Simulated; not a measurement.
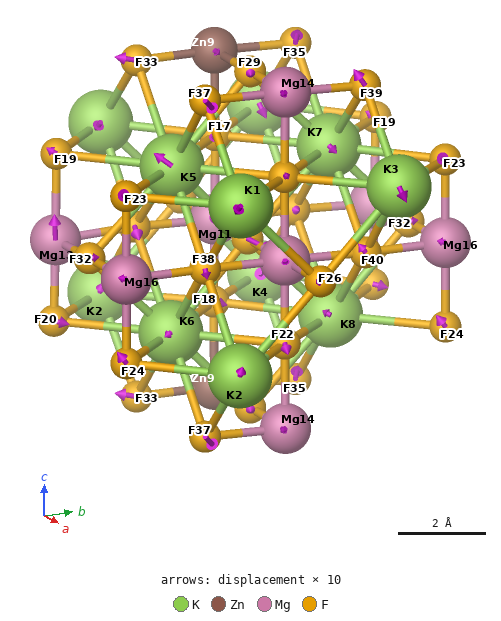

A relaxation of solid K8Zn2Mg6F24 (a generated structure, set up in P1). The starting structure is drawn; purple arrows show the displacements, magnified 10 times.

A ball-and-stick model of the atoms within 5.0 Å of the atom that moves most (axes of the cell of the calculation), seen slightly off an axis.

The calculation used DFT, PBEsol, PAW, plane waves.

The input:
```yaml
crystal:
  lattice:
    - [8.013039, 0.000000, 0.000000]
    - [0.000000, 8.013039, 0.000000]
    - [0.000000, 0.000000, 8.013039]
  atoms:
    - { symbol: K, position: [0.003660, 0.000489, 0.003328] }
    - { symbol: K, position: [0.998776, 0.999819, 0.496758] }
    - { symbol: K, position: [0.997654, 0.498833, 0.004358] }
    - { symbol: K, position: [0.006823, 0.496605, 0.502552] }
    - { symbol: K, position: [0.503412, 0.004583, 0.996471] }
    - { symbol: K, position: [0.499785, 0.002261, 0.500803] }
    - { symbol: K, position: [0.497809, 0.498563, 0.002136] }
    - { symbol: K, position: [0.502547, 0.501943, 0.498668] }
    - { symbol: Zn, position: [0.250433, 0.248202, 0.251462] }
    - { symbol: Zn, position: [0.753699, 0.751231, 0.247920] }
    - { symbol: Mg, position: [0.246230, 0.251365, 0.747721] }
    - { symbol: Mg, position: [0.245935, 0.749345, 0.245072] }
    - { symbol: Mg, position: [0.249807, 0.750626, 0.742085] }
    - { symbol: Mg, position: [0.752108, 0.250862, 0.251464] }
    - { symbol: Mg, position: [0.751271, 0.249246, 0.751708] }
    - { symbol: Mg, position: [0.751190, 0.752419, 0.749423] }
    - { symbol: F, position: [0.252939, 0.249767, 0.999668] }
    - { symbol: F, position: [0.248938, 0.246160, 0.504094] }
    - { symbol: F, position: [0.251513, 0.752798, 0.998042] }
    - { symbol: F, position: [0.247731, 0.746288, 0.501087] }
    - { symbol: F, position: [0.750618, 0.247890, 0.999237] }
    - { symbol: F, position: [0.747243, 0.250557, 0.502740] }
    - { symbol: F, position: [0.755793, 0.749851, 0.997827] }
    - { symbol: F, position: [0.750484, 0.752808, 0.499088] }
    - { symbol: F, position: [0.002808, 0.251277, 0.247343] }
    - { symbol: F, position: [0.001787, 0.250986, 0.750988] }
    - { symbol: F, position: [0.997882, 0.750110, 0.254047] }
    - { symbol: F, position: [0.999187, 0.747814, 0.751181] }
    - { symbol: F, position: [0.500474, 0.250670, 0.250756] }
    - { symbol: F, position: [0.492601, 0.245416, 0.752269] }
    - { symbol: F, position: [0.500926, 0.750942, 0.251099] }
    - { symbol: F, position: [0.499521, 0.747164, 0.749870] }
    - { symbol: F, position: [0.251371, 0.003808, 0.248554] }
    - { symbol: F, position: [0.244951, 0.000832, 0.752782] }
    - { symbol: F, position: [0.256419, 0.499520, 0.247718] }
    - { symbol: F, position: [0.247822, 0.499844, 0.749860] }
    - { symbol: F, position: [0.755288, 0.997425, 0.255428] }
    - { symbol: F, position: [0.749027, 0.000040, 0.752869] }
    - { symbol: F, position: [0.750693, 0.500749, 0.244670] }
    - { symbol: F, position: [0.750825, 0.502029, 0.747334] }
  symmetry: { detect: false }
kpoints:
  mp_grid: { grid: [1, 1, 1], shift: [0.25, 0.25, 0.25] }
hamiltonian:
  xc: pbesol
scf:
  occupations: { method: fermi_dirac, width: 0.01 }
relax:
  f_tol: 0.03
  max_steps: 80
  escape_saddle: false
  adjacent_minimum: "off"
  cell: { fix: [shape] }
output:
  forces: true
  eigenvalues: true
  populations: true
```

Run as
```bash
dft run in.yaml --threads 7 --pin off --max-ram 13300MiB --runs-dir r --events-out ev --progress --plain
```

> What did the optimiser do to the structure, and how much energy did it gain?

Over 4 geometry steps the energy falls by 5.8 meV per atom. Largest force component: 0.86 eV/Å at the start, 0.0041 eV/Å at the end. Pressure: 0.33 GPa at the start and 0.00 GPa at the end. The largest move is that of F30, 0.075 Å along [3 2 −1]. By element the largest moves are F 0.075 Å, Mg 0.064 Å, K 0.062 Å, Zn 0.032 Å. The cell stays as it was. Near-neighbour distances that change, for instance: K4–Mg11 3.377 → 3.471 Å, K2–F37 2.747 → 2.829 Å, K4–F39 2.913 → 2.836 Å, K3–F39 2.761 → 2.833 Å. Bond angles that change, for instance: Mg11–F34–Mg13 176.1° → 179.9°, K5–F30–Mg11 93.5° → 90.0°, K5–F30–K8 176.5° → 179.9°. The space group (tolerance 0.01 Å) goes from P1 (No. 1) to P4/mmm (No. 123). The run took 18 s on 7 threads of Arm Neoverse-V2, peak memory 1.1 GiB.
